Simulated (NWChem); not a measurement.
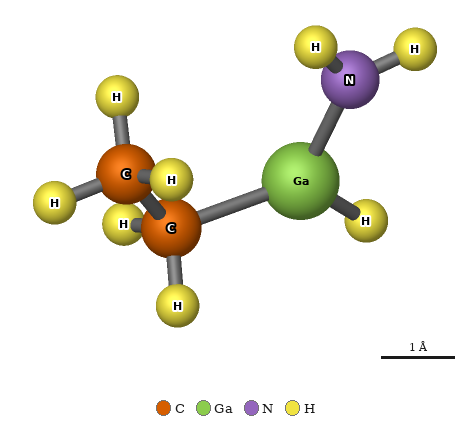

Fig. 1: The structure as given in the input (ball-and-stick view, seen at a tilt). Sticks mark near contacts. Bond lengths as drawn: C–C 1.52 Å, C–Ga 1.97 Å, C–H 1.09 to 1.10 Å, Ga–H 1.57 Å, Ga–N 1.82 Å and H–N 1.01 Å.

Energy and gradient calculation, with input and output: C$_{2}$H$_{8}$GaN (part 1 of 2)

- system: C$_{2}$H$_{8}$GaN, SMILES C[CH2][GaH][NH2]
- method: HF/3-21G, RHF (NWChem 7.3.0)

The geometry comes from this level: PBE0-D4/def2-TZVP.

The input
```
start c2h8gan
title "C2H8GaN"
memory 2200 mb

geometry units angstrom noautosym nocenter noautoz
   C    -1.372400   -0.749900   -0.088200
   C    -0.037600   -1.041400    0.587900
   Ga    1.338700    0.343200    0.314200
   N     0.871900    1.775800   -0.707000
   H    -1.262300   -0.650200   -1.171500
   H    -1.814100    0.181600    0.276400
   H    -2.103700   -1.544500    0.089600
   H    -0.171200   -1.170500    1.667700
   H     0.373800   -1.993900    0.235700
   H     2.800500    0.355000    0.877100
   H     1.486000    2.543700   -0.917500
   H    -0.032600    1.896100   -1.130400
end

basis spherical bse
   * library 3-21G
end

scf
   thresh 1e-08
   maxiter 80
   print medium
end

task scf gradient
```

Launched with:
```bash
nwchem c2h8gan.nw > c2h8gan.out
```

The program's output
```
Northwest Computational Chemistry Package (NWChem) 7.3.0
             --------------------------------------------------------

           Job information
           ---------------

    nwchem branch   = 7.3.0
    use scalapack   = T
    input           = c2h8gan.nw
    prefix          = c2h8gan.
    data base       = ./c2h8gan.db
    status          = startup
    nproc           =        1

           Memory information
           ------------------

    heap     =     72089596 doubles =      550.0 Mbytes
    stack    =     72089601 doubles =      550.0 Mbytes
    global   =    144179200 doubles =     1100.0 Mbytes (distinct from heap & stack)
    total    =    288358397 doubles =     2200.0 Mbytes
    verify   = yes
    hardfail = no

           Directory information
           ---------------------

  0 permanent = .
  0 scratch   = .

                                NWChem Input Module
                                -------------------

                                      C2H8GaN
                                      -------

 Scaling coordinates for geometry "geometry" by  1.889725989
 (inverse scale =  0.529177249)

                             Geometry "geometry" -> ""
                             -------------------------

 Output coordinates in angstroms (scale by  1.889725989 to convert to a.u.)

  No.       Tag          Charge          X              Y              Z
 ---- ---------------- ---------- -------------- -------------- --------------
    1 C                    6.0000    -1.37240000    -0.74990000    -0.08820000
    2 C                    6.0000    -0.03760000    -1.04140000     0.58790000
    3 Ga                  31.0000     1.33870000     0.34320000     0.31420000
    4 N                    7.0000     0.87190000     1.77580000    -0.70700000
    5 H                    1.0000    -1.26230000    -0.65020000    -1.17150000
    6 H                    1.0000    -1.81410000     0.18160000     0.27640000
    7 H                    1.0000    -2.10370000    -1.54450000     0.08960000
    8 H                    1.0000    -0.17120000    -1.17050000     1.66770000
    9 H                    1.0000     0.37380000    -1.99390000     0.23570000
   10 H                    1.0000     2.80050000     0.35500000     0.87710000
   11 H                    1.0000     1.48600000     2.54370000    -0.91750000
   12 H                    1.0000    -0.03260000     1.89610000    -1.13040000

      Atomic Mass
      -----------

      C                 12.000000
      Ga                68.925700
      N                 14.003070
      H                  1.007825

 Effective nuclear repulsion energy (a.u.)     268.7461304044

            Nuclear Dipole moment (a.u.)
            ----------------------------
        X                 Y               Z
 ---------------- ---------------- ----------------
    72.6021386457    22.5620054955    14.5820705909

            XYZ format geometry
            -------------------
    12
 geometry
 C                    -1.37240000    -0.74990000    -0.08820000
 C                    -0.03760000    -1.04140000     0.58790000
 Ga                    1.33870000     0.34320000     0.31420000
 N                     0.87190000     1.77580000    -0.70700000
 H                    -1.26230000    -0.65020000    -1.17150000
 H                    -1.81410000     0.18160000     0.27640000
 H                    -2.10370000    -1.54450000     0.08960000
 H                    -0.17120000    -1.17050000     1.66770000
 H                     0.37380000    -1.99390000     0.23570000
 H                     2.80050000     0.35500000     0.87710000
 H                     1.48600000     2.54370000    -0.91750000
 H                    -0.03260000     1.89610000    -1.13040000

 ==============================================================================
                                internuclear distances
 ------------------------------------------------------------------------------
       center one      |      center two      | atomic units |  angstroms
 ------------------------------------------------------------------------------
    2 C                |   1 C                |     2.88069  |     1.52439
    3 Ga               |   2 C                |     3.72532  |     1.97135
    4 N                |   3 Ga               |     3.43966  |     1.82019
    5 H                |   1 C                |     2.06629  |     1.09344
    6 H                |   1 C                |     2.06640  |     1.09349
    7 H                |   1 C                |     2.06819  |     1.09444
    8 H                |   2 C                |     2.07051  |     1.09567
    9 H                |   2 C                |     2.07057  |     1.09570
   10 H                |   3 Ga               |     2.96022  |     1.56648
   11 H                |   4 N                |     1.90018  |     1.00553
   12 H                |   4 N                |     1.90090  |     1.00591
 ------------------------------------------------------------------------------
                         number of included internuclear distances:         11
 ==============================================================================

 ==============================================================================
                                 internuclear angles
 ------------------------------------------------------------------------------
        center 1       |       center 2       |       center 3       |  degrees
 ------------------------------------------------------------------------------
    2 C                |   1 C                |   5 H                |   111.63
    2 C                |   1 C                |   6 H                |   111.64
    2 C                |   1 C                |   7 H                |   111.97
    5 H                |   1 C                |   6 H                |   107.06
    5 H                |   1 C                |   7 H                |   107.12
    6 H                |   1 C                |   7 H                |   107.12
    1 C                |   2 C                |   3 Ga               |   114.55
    1 C                |   2 C                |   8 H                |   110.66
    1 C                |   2 C                |   9 H                |   110.64
    3 Ga               |   2 C                |   8 H                |   107.74
    3 Ga               |   2 C                |   9 H                |   107.69
    8 H                |   2 C                |   9 H                |   105.08
    2 C                |   3 Ga               |   4 N                |   116.85
    2 C                |   3 Ga               |  10 H                |   127.37
    4 N                |   3 Ga               |  10 H                |   115.78
    3 Ga               |   4 N                |  11 H                |   124.19
    3 Ga               |   4 N                |  12 H                |   124.12
   11 H                |   4 N                |  12 H                |   111.70
 ------------------------------------------------------------------------------
                            number of included internuclear angles:         18
 ==============================================================================

 Summary of "ao basis" -> "" (spherical)
 ------------------------------------------------------------------------------
       Tag                 Description            Shells   Functions and Types
 ---------------- ------------------------------  ------  ---------------------
 *                           3-21G                    on all atoms

                      Basis "ao basis" -> "ao basis" (spherical)
                      -----
  [basis functions not shown]

 Summary of "ao basis" -> "ao basis" (spherical)
 ------------------------------------------------------------------------------
       Tag                 Description            Shells   Functions and Types
 ---------------- ------------------------------  ------  ---------------------
 C                           3-21G                   5        9   3s2p
 Ga                          3-21G                  10       22   5s4p1d
 N                           3-21G                   5        9   3s2p
 H                           3-21G                   2        2   2s

                                 NWChem SCF Module
                                 -----------------

                                      C2H8GaN

  ao basis        = "ao basis"
  functions       =    65
  atoms           =    12
  closed shells   =    29
  open shells     =     0
  charge          =   0.00
  wavefunction    = RHF
  input vectors   = atomic
  output vectors  = ./c2h8gan.movecs
  use symmetry    = F
  symmetry adapt  = F

 Summary of "ao basis" -> "ao basis" (spherical)
 ------------------------------------------------------------------------------
       Tag                 Description            Shells   Functions and Types
 ---------------- ------------------------------  ------  ---------------------
 C                           3-21G                   5        9   3s2p
 Ga                          3-21G                  10       22   5s4p1d
 N                           3-21G                   5        9   3s2p
 H                           3-21G                   2        2   2s

 Forming initial guess at       0.0s

      Superposition of Atomic Density Guess
      -------------------------------------

 Sum of atomic energies:       -2046.70506374

      Non-variational initial energy
      ------------------------------

 Total energy =   -2048.754722
 1-e energy   =   -3388.772850
 2-e energy   =    1071.271998
 HOMO         =      -0.295530
 LUMO         =       0.033344

 Starting SCF solution at       0.2s

 ----------------------------------------------
         Quadratically convergent ROHF

 Convergence threshold     :          1.000E-08
 Maximum no. of iterations :           80
 Final Fock-matrix accuracy:          1.000E-10
 ----------------------------------------------

              iter       energy          gnorm     gmax       time
             ----- ------------------- --------- --------- --------
                 1    -2047.9157226838  9.25D-01  2.47D-01      0.4
                 2    -2047.9671574620  2.73D-01  8.29D-02      0.8
                 3    -2047.9740510876  1.01D-02  2.50D-03      1.4
                 4    -2047.9740635388  5.77D-05  1.31D-05      2.3
                 5    -2047.9740635393  2.07D-09  1.06D-09      4.2

       Final RHF  results
       ------------------

         Total SCF energy =  -2047.974063539321
      One-electron energy =  -3390.976499863659
      Two-electron energy =   1074.256305919921
 Nuclear repulsion energy =    268.746130404417

        Time for solution =      4.0s

             Final eigenvalues
             -----------------

              1
    1 -376.4335
    2  -47.9619
    3  -42.2221
    4  -42.2202
    5  -42.2201
    6  -15.4290
    7  -11.1548
    8  -11.1406
    9   -6.3351
   10   -4.4116
   11   -4.4073
   12   -4.4065
   13   -1.1183
   14   -1.0923
   15   -1.0910
   16   -1.0899
   17   -1.0878
   18   -1.0514
   19   -1.0040
   20   -0.8245
   21   -0.6193
   22   -0.5956
   23   -0.5935
   24   -0.5482
   25   -0.5070
   26   -0.4775
   27   -0.4426
   28   -0.3745
   29   -0.3721
   30    0.0989
   31    0.1629
   32    0.1686
   33    0.2148
   34    0.2900
   35    0.2988
   36    0.3472
   37    0.3545
   38    0.3619
   39    0.3688

                       ROHF Final Molecular Orbital Analysis
                       -------------------------------------

 Vector   13  Occ=2.000000D+00  E=-1.118255D+00
              MO Center=  1.1D+00,  9.8D-01, -1.4D-01, r^2= 1.3D+00
   Bfn.  Coefficient  Atom+Function         Bfn.  Coefficient  Atom+Function
  ----- ------------  ---------------      ----- ------------  ---------------
    37      0.582289   3 Ga d -1             46     -0.504602   4 N  s
    40      0.319402   3 Ga d  2             36      0.210033   3 Ga d -2
    39      0.206907   3 Ga d  1             41      0.150879   4 N  s

 Vector   14  Occ=2.000000D+00  E=-1.092258D+00
              MO Center=  1.3D+00,  3.1D-01,  3.2D-01, r^2= 3.9D-01
   Bfn.  Coefficient  Atom+Function         Bfn.  Coefficient  Atom+Function
  ----- ------------  ---------------      ----- ------------  ---------------
    36      0.616690   3 Ga d -2             38     -0.559035   3 Ga d  0
    40      0.310908   3 Ga d  2             37     -0.306278   3 Ga d -1
    39     -0.244189   3 Ga d  1             15      0.199613   2 C  s

 Vector   15  Occ=2.000000D+00  E=-1.091045D+00
              MO Center=  1.3D+00,  3.5D-01,  3.1D-01, r^2= 2.1D-01
   Bfn.  Coefficient  Atom+Function         Bfn.  Coefficient  Atom+Function
  ----- ------------  ---------------      ----- ------------  ---------------
    38      0.794411   3 Ga d  0             36      0.375288   3 Ga d -2
    37     -0.370096   3 Ga d -1             40      0.290050   3 Ga d  2

 Vector   16  Occ=2.000000D+00  E=-1.089901D+00
              MO Center=  1.3D+00,  3.4D-01,  3.1D-01, r^2= 2.1D-01
   Bfn.  Coefficient  Atom+Function         Bfn.  Coefficient  Atom+Function
  ----- ------------  ---------------      ----- ------------  ---------------
    39      0.702414   3 Ga d  1             40      0.478896   3 Ga d  2
    37     -0.380696   3 Ga d -1             36     -0.310790   3 Ga d -2
    38     -0.174860   3 Ga d  0

 Vector   17  Occ=2.000000D+00  E=-1.087754D+00
              MO Center=  1.3D+00,  3.3D-01,  3.2D-01, r^2= 2.8D-01
   Bfn.  Coefficient  Atom+Function         Bfn.  Coefficient  Atom+Function
  ----- ------------  ---------------      ----- ------------  ---------------
    39      0.604299   3 Ga d  1             40     -0.599948   3 Ga d  2
    36      0.488270   3 Ga d -2

 Vector   18  Occ=2.000000D+00  E=-1.051418D+00
              MO Center=  1.0D+00,  1.2D+00, -3.1D-01, r^2= 1.7D+00
   Bfn.  Coefficient  Atom+Function         Bfn.  Coefficient  Atom+Function
  ----- ------------  ---------------      ----- ------------  ---------------
    37      0.507289   3 Ga d -1             46      0.436288   4 N  s
    40      0.319517   3 Ga d  2             36      0.194203   3 Ga d -2
    42      0.159945   4 N  s                41     -0.157463   4 N  s
    39      0.151889   3 Ga d  1

 Vector   19  Occ=2.000000D+00  E=-1.003961D+00
              MO Center= -7.4D-01, -8.0D-01,  1.8D-01, r^2= 1.8D+00
   Bfn.  Coefficient  Atom+Function         Bfn.  Coefficient  Atom+Function
  ----- ------------  ---------------      ----- ------------  ---------------
     6      0.446642   1 C  s                15      0.328078   2 C  s
    36     -0.179488   3 Ga d -2              1     -0.164482   1 C  s
     2      0.158325   1 C  s
```

The NWChem run behind this (12 atoms in its input) took 6.3 s of wall time on one thread of AMD EPYC 9R14 (Zen 4). The host was shared, so the time is rough.
